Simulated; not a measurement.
**How basis sets differ on CH7NSi (SMILES CN[SiH3])**

CH7NSi has 10 atoms, charge 0, and is taken as a singlet. SMILES: `CN[SiH3]`. The shape is that of a PBE0-D4/def2-TZVP optimisation.

```xyz
10

C    -1.0742    0.5509   -0.6868
N     0.3290    0.2414   -0.5160
Si    0.9294   -0.6831    0.7988
H    -1.3081    0.7331   -1.7395
H    -1.6776   -0.3040   -0.3694
H    -1.4093    1.4221   -0.1082
H     0.9460    0.9229   -0.9275
H     0.2108   -1.9857    0.8307
H     0.7531   -0.0638    2.1490
H     2.3839   -0.8850    0.5718
```

Quantity: the HOMO–LUMO gap, in eV. The values are calculated.

```json
{"level": "HF/STO-3G", "kind": "Hartree–Fock", "program": "unnamed code", "value (eV)": "21.16", "CPU time": "0.94 s"}
{"level": "HF/3-21G", "kind": "Hartree–Fock", "program": "unnamed code", "value (eV)": "14.58", "CPU time": "1.6 s"}
{"level": "HF/def2-SVP", "kind": "Hartree–Fock", "program": "unnamed code", "value (eV)": "14.40", "CPU time": "6.1 s"}
{"level": "HF/cc-pVTZ", "kind": "Hartree–Fock", "program": "unnamed code", "value (eV)": "13.61", "CPU time": "53 s"}
```

The values span 13.61 to 21.16 eV. A Hartree–Fock LUMO above zero doesn't converge with the basis: it sinks as sets grow more diffuse. Orbital gaps aren't excitation energies. Times are those of the runs behind each value, whatever else they computed, on shared processors: orders of magnitude only.

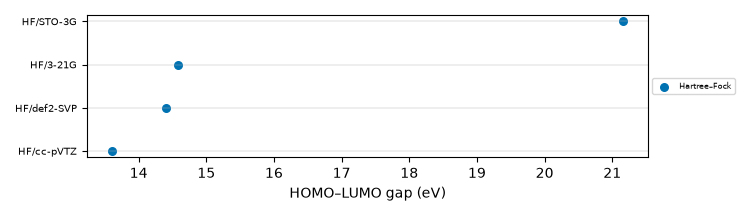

The values of the table, level by level.

Hardware used for the timed runs behind this: one thread of Arm Neoverse N1. The hosts were shared, and the program was a development build.
